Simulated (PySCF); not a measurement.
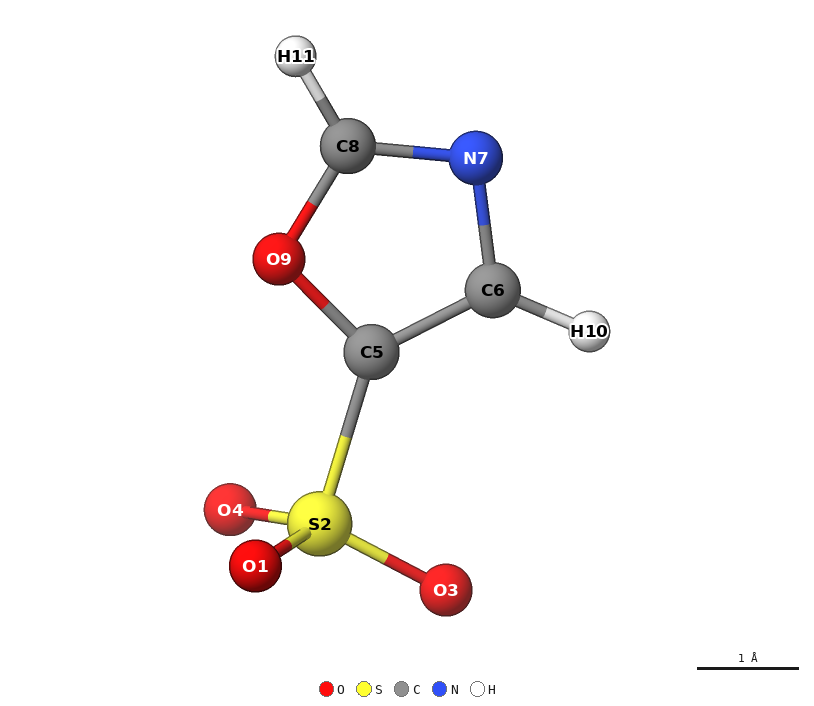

The view is orthographic, and the bar gives the scale. The species has charge −1 and is a spin singlet. Geometry: an end point of a reaction path computed with GFN2-xTB.

Write Cartesian coordinates in Å in the frame of the picture: x to the right, y up, z towards the viewer, origin at the mean of the atomic positions.

```xyz
11
C3H2NO4S
O   -1.17  -2.22   0.87
S   -0.53  -1.80  -0.37
O    0.73  -2.46  -0.66
O   -1.43  -1.66  -1.51
C   -0.01  -0.08  -0.02
C    1.20   0.54   0.00
N    1.03   1.86   0.33
C   -0.25   1.98   0.49
O   -0.94   0.85   0.30
H    2.16   0.12  -0.21
H   -0.77   2.87   0.76
```

The PBE0/pcSseg-1 NMR shielding run behind this (11 atoms in its input) took 25 s of wall time on one thread of Intel Xeon Platinum 8488C, with a peak memory of 0.75 GiB. The host was shared with other jobs.
